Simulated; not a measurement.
# Br + HK (KHBr) radical: an exchange reaction of three atoms

Aim: map the energy of Br + HK (the system Br + HK), spin multiplicity 2 over two coordinates, and find its wells, ridges and stiffness.

Method: UKS PBE0-D4/def2-SVPD; program: unnamed code.

### 1 The part Br radical alone

Contents of input.yaml:

```yaml
crystal:
  periodic: [false, false, false]
  atoms:
    - { symbol: Br, position_ang: [0.0, 0.0, 0.0] }
magnetization:
  spin_polarized: true
  initial_magnetization: 1
basis:
  gaussian: { orbitals: def2-SVPD }
hamiltonian:
  xc: pbe0
```

Run with:

```bash
$ dft run input.yaml --threads 1 --pin off --max-ram 2560MiB --backend cpu --events-out ev --progress --plain --runs-dir out
```

What it wrote:

```text
Warning: RAYON_NUM_THREADS=1 ignored (pool sized by the plan → 1); use --threads N
Engine: dft, aarch64-unknown-linux-gnu
Functional definition: PBE0
  parameter a = 0.25
  parameter kappa = 0.804
  parameter beta = 0.06672455060314922
  exchange = (1 - a)*pbe_x(kappa = kappa, mu = beta*pi^2/3) + a*exact_x
  correlation = pbe_c(beta = beta)
276 factors; integrals over basis functions are off by at most 5.7e-5 eV
mean field evaluation 1: about -70028.5223 eV, gradient 3.5e0 eV
mean field evaluation 2: about -70028.5736 eV, gradient 1.1e0 eV
mean field evaluation 4: about -70028.5763 eV, gradient 3.0e-1 eV
mean field evaluation 8: about -70028.5765 eV, gradient 9.9e-4 eV
mean field -70028.57653443 eV, -2573.5027205661 hartree, gradient 4.8e-5 eV, S^2 0.752286; 0 other end points of the search recorded, 0 dependent functions left out
reference -70028.57656455 eV, -2573.5027216732 hartree; 18, 17 occupied and 23, 24 virtual orbitals, 276 factors
Total energy: -70028.57656455 eV, -2573.5027216732 hartree
```

Run time: 0.64 s. Hardware: 1 thread of Arm Neoverse V1, shared host; peak memory 0.08 GiB.

### 2 The part KH alone

Contents of input.yaml:

```yaml
crystal:
  periodic: [false, false, false]
  atoms:
    - { symbol: H, position_ang: [0.0, 0.0, 0.0] }
    - { symbol: K, position_ang: [2.34, 0.0, 0.0] }
basis:
  gaussian: { orbitals: def2-SVPD }
hamiltonian:
  xc: pbe0
  dispersion: d4
output:
  forces: true
relax:
  f_tol: 0.003
  max_steps: 120
```

Run with:

```bash
$ dft run input.yaml --threads 1 --pin off --max-ram 2560MiB --backend cpu --events-out ev --progress --plain --runs-dir out
```

What it wrote (excerpt; [...] marks lines left out):

```text
Warning: RAYON_NUM_THREADS=1 ignored (pool sized by the plan → 1); use --threads N
[...]
[... 1 set-up line as earlier in the session ...]
[...]
363 factors; integrals over basis functions are off by at most 1.5e-4 eV
[...]
mean field -16332.86158799 eV, -600.2215925474 hartree, gradient 1.1e-5 eV, S^2 0.000000; 0 other end points of the search recorded, 0 dependent functions left out
[...]
reference -16332.86162705 eV, -600.2215939827 hartree; 10, 10 occupied and 25, 25 virtual orbitals, 363 factors
relax step   1: F+E_penalty+E_count = -16332.88411051 eV  Δ(F+E_penalty+E_count) = +0.000e0 eV  max|allowed force component| = 2.290e-1 eV/Å  Δτ_max = 0.0000 Å  (21 SCF iters, accepted)
[...]
relax step   3: F+E_penalty+E_count = -16332.89271641 eV  Δ(F+E_penalty+E_count) = -5.442e-4 eV  max|allowed force component| = 7.425e-3 eV/Å  Δτ_max = 0.0098 Å  (21 SCF iters, accepted)
[...]
relax step   4: F+E_penalty+E_count = -16332.89272420 eV  Δ(F+E_penalty+E_count) = -7.788e-6 eV  max|allowed force component| = 2.019e-4 eV/Å  Δτ_max = 0.0010 Å  (16 SCF iters, accepted)
363 factors; integrals over basis functions are off by at most 2.3e-4 eV
[...]
mean field -16332.87027885 eV, -600.2219119305 hartree, gradient 7.4e-6 eV, S^2 0.000000; 1 other end points of the search recorded, 0 dependent functions left out
[...]
reference -16332.87031780 eV, -600.2219133621 hartree; 10, 10 occupied and 25, 25 virtual orbitals, 363 factors
Total energy: -16332.89276316 eV, -600.2227382136 hartree
Atom 0 at     0.036143    -0.000000    -0.000000 Å, force     0.000202     0.000000    -0.000000 eV/Å
Atom 1 at     2.303857     0.000000     0.000000 Å, force    -0.000202    -0.000000     0.000000 eV/Å
Dipole moment:     1.622945    -0.000000    -0.000000 e Å
```

Wall time 3.3 s (1 thread of Arm Neoverse V1, shared host); peak memory 0.092 GiB.

Relaxation path:

```
step  energy from step 1 (eV)  largest force component (eV/Å)
   1                   0.0000                          0.2290
   2                  -0.0081                          0.0638
   3                  -0.0086                          0.0074
   4                  -0.0086                          0.0002
```

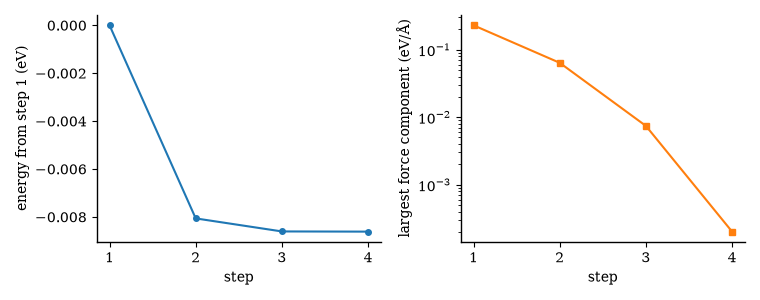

Energy and largest force along the relaxation.

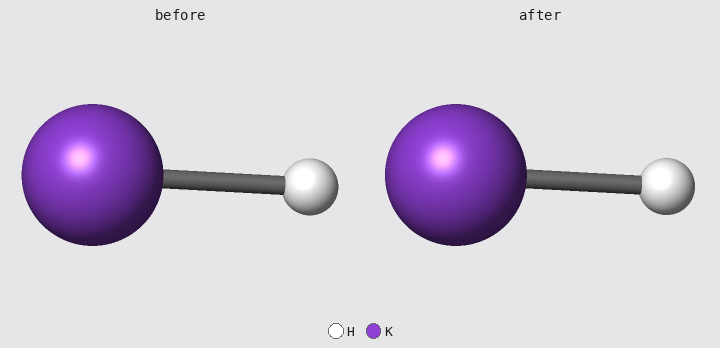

Before and after, at one scale.

The bond:

```
 bond  before (Å)  after (Å)  change (Å)
H1–K2       2.340      2.268      -0.072
```

### 3 The grid

The axes are (1) distance Br1–H2: 17 values from 1.208 to 3.608 Å; (2) distance H2–K3: 17 values from 1.872 to 4.272 Å.

Nothing else is relaxed (the angle Br1–H2–K3 is fixed at 180 degrees). Energies count from Br far from the relaxed HK (each part in its own basis). Points are written as (first, second).

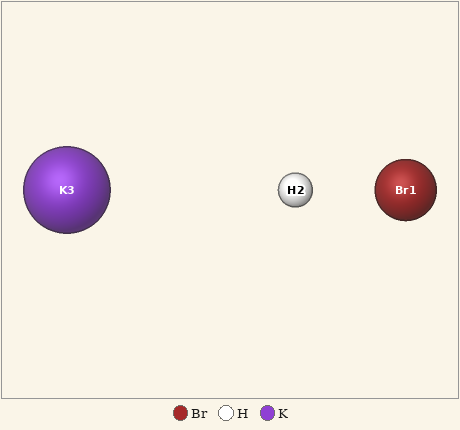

The geometry at (1.879 Å, 3.890 Å).

Of the runs on the grid, 3 are shown in the steps below; the others differ only in the two coordinates.

### 4 The run at (1.480 Å, 3.008 Å)

Contents of input.yaml:

```yaml
crystal:
  periodic: [false, false, false]
  atoms:
    - { symbol: Br, position_ang: [-1.48, 0.0, 0.0] }
    - { symbol: H, position_ang: [0.0, 0.0, 0.0] }
    - { symbol: K, position_ang: [3.008, 0.0, 0.0] }
magnetization:
  spin_polarized: true
  initial_magnetization: 1
basis:
  gaussian: { orbitals: def2-SVPD }
hamiltonian:
  xc: pbe0
  dispersion: d4
output:
  forces: true
```

Run with:

```bash
$ dft run input.yaml --threads 1 --pin off --max-ram 2560MiB --backend cpu --events-out ev --progress --plain --runs-dir out
```

What it wrote (excerpt; [...] marks lines left out):

```text
Warning: RAYON_NUM_THREADS=1 ignored (pool sized by the plan → 1); use --threads N
[...]
[... 1 set-up line as earlier in the session ...]
[...]
733 factors; integrals over basis functions are off by at most 1.1e-3 eV
[...]
mean field -86363.88221051 eV, -3173.8141316944 hartree, gradient 6.2e-5 eV, S^2 0.750247; 0 other end points of the search recorded, 0 dependent functions left out
[...]
reference -86363.88223856 eV, -3173.8141327251 hartree; 28, 27 occupied and 48, 49 virtual orbitals, 733 factors
Total energy: -86363.95122316 eV, -3173.8166678624 hartree
Atom 0 at    -1.480000     0.000000     0.000000 Å, force     0.185425    -0.000000     0.000000 eV/Å
Atom 1 at     0.000000     0.000000     0.000000 Å, force    -0.220683     0.000000    -0.000000 eV/Å
Atom 2 at     3.008000     0.000000     0.000000 Å, force     0.035259    -0.000000     0.000000 eV/Å
Dipole moment:     0.857336     0.000000    -0.000000 e Å
```

Wall time 5.2 s (1 thread of Arm Neoverse V1, shared host); peak memory 0.2 GiB.

Energy on the map's scale: −57.2 kcal/mol.

### 5 The run at (1.879 Å, 3.890 Å)

Contents of input.yaml:

```yaml
crystal:
  periodic: [false, false, false]
  atoms:
    - { symbol: Br, position_ang: [-1.879, 0.0, 0.0] }
    - { symbol: H, position_ang: [0.0, 0.0, 0.0] }
    - { symbol: K, position_ang: [3.89, 0.0, 0.0] }
magnetization:
  spin_polarized: true
  initial_magnetization: 1
basis:
  gaussian: { orbitals: def2-SVPD }
hamiltonian:
  xc: pbe0
  dispersion: d4
output:
  forces: true
```

Run with:

```bash
$ dft run input.yaml --threads 1 --pin off --max-ram 2560MiB --backend cpu --events-out ev --progress --plain --runs-dir out
```

What it wrote (excerpt; [...] marks lines left out):

```text
Warning: RAYON_NUM_THREADS=1 ignored (pool sized by the plan → 1); use --threads N
[...]
[... 1 set-up line as earlier in the session ...]
[...]
731 factors; integrals over basis functions are off by at most 1.4e-3 eV
[...]
mean field -86362.99733120 eV, -3173.7816129796 hartree, gradient 2.5e-5 eV, S^2 0.752014; 2 other end points of the search recorded, 0 dependent functions left out
[...]
reference -86362.99736103 eV, -3173.7816140756 hartree; 28, 27 occupied and 48, 49 virtual orbitals, 731 factors
Total energy: -86363.03750634 eV, -3173.7830893885 hartree
Atom 0 at    -1.879000     0.000000     0.000000 Å, force     2.244043    -0.000000     0.000000 eV/Å
Atom 1 at     0.000000     0.000000     0.000000 Å, force    -1.873043     0.000000    -0.000000 eV/Å
Atom 2 at     3.890000     0.000000     0.000000 Å, force    -0.371000    -0.000000     0.000000 eV/Å
Dipole moment:     2.484701     0.000000    -0.000000 e Å
```

Wall time 16 s (1 thread of Arm Neoverse V1, shared host); peak memory 0.23 GiB.

That is −36.2 kcal/mol from the zero.

### 6 The run at (1.273 Å, 4.079 Å)

Contents of input.yaml:

```yaml
crystal:
  periodic: [false, false, false]
  atoms:
    - { symbol: Br, position_ang: [-1.273, 0.0, 0.0] }
    - { symbol: H, position_ang: [0.0, 0.0, 0.0] }
    - { symbol: K, position_ang: [4.079, 0.0, 0.0] }
magnetization:
  spin_polarized: true
  initial_magnetization: 1
basis:
  gaussian: { orbitals: def2-SVPD }
hamiltonian:
  xc: pbe0
  dispersion: d4
output:
  forces: true
```

Run with:

```bash
$ dft run input.yaml --threads 1 --pin off --max-ram 2560MiB --backend cpu --events-out ev --progress --plain --runs-dir out
```

What it wrote (excerpt; [...] marks lines left out):

```text
Warning: RAYON_NUM_THREADS=1 ignored (pool sized by the plan → 1); use --threads N
[...]
[... 1 set-up line as earlier in the session ...]
[...]
733 factors; integrals over basis functions are off by at most 1.0e-3 eV
[...]
mean field -86363.44698867 eV, -3173.7981375869 hartree, gradient 5.5e-5 eV, S^2 0.750056; 2 other end points of the search recorded, 0 dependent functions left out
[...]
reference -86363.44702357 eV, -3173.7981388693 hartree; 28, 27 occupied and 48, 49 virtual orbitals, 733 factors
Total energy: -86363.48781469 eV, -3173.7996379151 hartree
Atom 0 at    -1.273000     0.000000     0.000000 Å, force    -5.971876     0.000000     0.000000 eV/Å
Atom 1 at     0.000000     0.000000     0.000000 Å, force     5.997647    -0.000000    -0.000000 eV/Å
Atom 2 at     4.079000     0.000000     0.000000 Å, force    -0.025771     0.000000    -0.000000 eV/Å
Dipole moment:     0.443008     0.000000    -0.000000 e Å
```

Wall time 5.2 s (1 thread of Arm Neoverse V1, shared host); peak memory 0.2 GiB.

That is −46.5 kcal/mol from the zero.

### 7 All points together

289 points were computed. Energies in kcal/mol, from Br far from the relaxed HK (each part in its own basis); the table lists every other line.

```csv
"distance H2–K3 (Å) ↓, distance Br1–H2 (Å) →",1.208,1.369,1.604,1.879,2.183,2.511,2.859,3.226,3.608
4.272,−34.6,−54.7,−50.1,−33.2,−18.7,−8.8,−1.9,2.5,5.4
3.890,−34.7,−55.0,−51.5,−36.2,−23.0,−13.5,−6.6,−1.7,1.9
3.523,−34.7,−55.3,−52.9,−39.6,−27.9,−18.9,−12.0,−6.7,−2.7
3.175,−34.2,−55.2,−54.2,−43.1,−33.0,−24.6,−17.6,−12.1,−7.9
2.847,−32.2,−53.9,−54.8,−46.2,−37.7,−29.8,−22.8,−17.1,−12.8
2.543,−29.7,−51.4,−53.6,−47.6,−40.6,−33.2,−26.2,−20.5,−16.2
2.268,−25.9,−47.6,−50.9,−47.2,−41.5,−34.6,−27.6,−21.8,−17.4
2.033,−20.0,−41.5,−45.0,−42.7,−38.1,−31.5,−24.6,−18.6,−14.1
1.872,−13.0,−34.3,−37.5,−35.6,−31.7,−25.2,−18.2,−12.2,−7.5
```

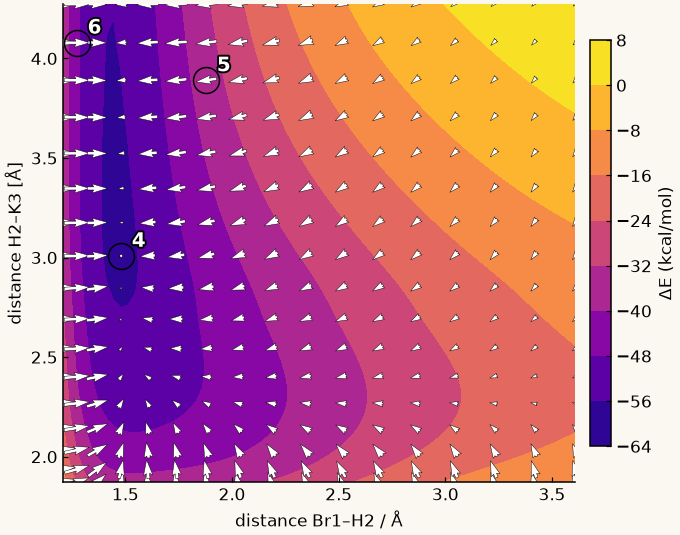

The map; numbers mark the steps of this session that print a point's run. Drawn: filled contours, arrows along the force (downhill), longer where it is stronger.

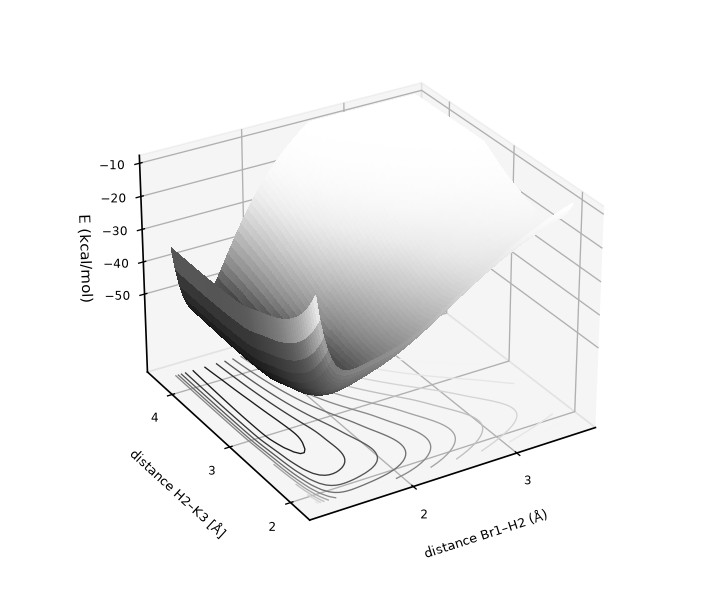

The same map in relief. Drawn: a relief with its contours projected below, the highest walls cut off. Between grid points the surface is interpolated.

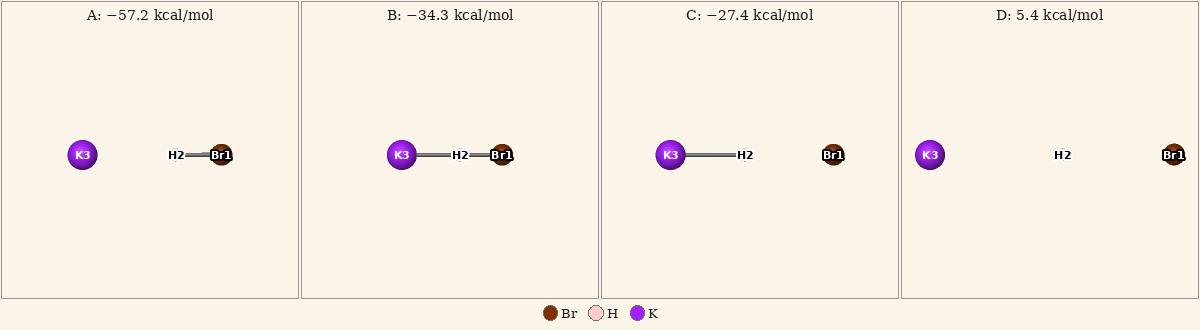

Structures on the grid, at one scale: A at (1.480 Å, 3.008 Å); B at (1.369 Å, 1.872 Å); C at (2.859 Å, 2.401 Å); D at (3.608 Å, 4.272 Å).

On the same grid, largest force on an atom (eV/Å):

```csv
"distance H2–K3 (Å) ↓, distance Br1–H2 (Å) →",1.208,1.369,1.604,1.879,2.183,2.511,2.859,3.226,3.608
4.272,10.1,1.9,2.4,2.5,1.7,1.0,0.7,0.4,0.3
3.890,10.1,1.9,2.2,2.2,1.5,1.0,0.7,0.5,0.5
3.523,10.1,2.1,1.9,2.0,1.4,1.0,0.7,0.6,0.6
3.175,10.2,2.2,1.5,1.7,1.3,1.0,0.8,0.7,0.7
2.847,10.4,2.5,1.2,1.4,1.1,1.0,0.8,0.6,0.6
2.543,10.3,2.5,0.9,1.0,1.0,0.9,0.8,0.6,0.4
2.268,10.3,2.6,1.1,1.1,1.1,1.0,0.9,0.7,0.5
2.033,10.2,2.5,1.8,1.9,2.0,2.0,1.9,1.8,1.6
1.872,10.3,2.4,2.8,2.9,3.1,3.2,3.2,3.0,2.9
```

The ⟨S²⟩ (ħ²) at each point:

| distance H2–K3 (Å) ↓, distance Br1–H2 (Å) → | 1.208 | 1.369 | 1.604 | 1.879 | 2.183 | 2.511 | 2.859 | 3.226 | 3.608 |
| --- | --- | --- | --- | --- | --- | --- | --- | --- | --- |
| 4.272 | 0.75 | 0.75 | 0.75 | 0.75 | 0.76 | 0.78 | 0.81 | 0.91 | 0.97 |
| 3.890 | 0.75 | 0.75 | 0.75 | 0.75 | 0.76 | 0.77 | 0.79 | 0.84 | 0.89 |
| 3.523 | 0.75 | 0.75 | 0.75 | 0.75 | 0.76 | 0.76 | 0.77 | 0.80 | 0.83 |
| 3.175 | 0.75 | 0.75 | 0.75 | 0.75 | 0.75 | 0.76 | 0.77 | 0.78 | 0.79 |
| 2.847 | 0.75 | 0.75 | 0.75 | 0.75 | 0.75 | 0.76 | 0.76 | 0.77 | 0.78 |
| 2.543 | 0.75 | 0.75 | 0.75 | 0.75 | 0.75 | 0.76 | 0.76 | 0.77 | 0.77 |
| 2.268 | 0.75 | 0.75 | 0.75 | 0.75 | 0.76 | 0.76 | 0.76 | 0.77 | 0.77 |
| 2.033 | 0.75 | 0.75 | 0.75 | 0.75 | 0.76 | 0.76 | 0.76 | 0.77 | 0.77 |
| 1.872 | 0.75 | 0.75 | 0.75 | 0.75 | 0.76 | 0.76 | 0.76 | 0.77 | 0.77 |

### 8 Results

```
                       quantity                                                                               value
                   lowest point                                                  (1.480 Å, 3.008 Å), −57.2 kcal/mol
         highest computed point                                  (3.608 Å, 4.272 Å), 62.6 kcal/mol above the lowest
largest force on an atom (eV/Å)    0.2 at (1.480 Å, 3.008 Å) to 10.4 at (1.208 Å, 2.847 Å); 0.2 at the lowest point
                      ⟨S²⟩ (ħ²)  0.75 at (1.208 Å, 1.872 Å) to 0.97 at (3.608 Å, 4.272 Å); 0.75 at the lowest point
        time for the whole task                                                     42 min on 1 thread, shared host
```

The lowest computed point is at (1.480 Å, 3.008 Å), −57.2 kcal/mol from Br far from the relaxed HK (each part in its own basis). It is the only kind of minimum in the scanned range. The highest computed point, (3.608 Å, 4.272 Å), lies 62.6 kcal/mol above the lowest. Round the minimum the valley is somewhat tilted: raising distance Br1–H2 shifts the best value of distance H2–K3 downwards (coupling k₁₂/√(k₁₁k₂₂) about 0.3).
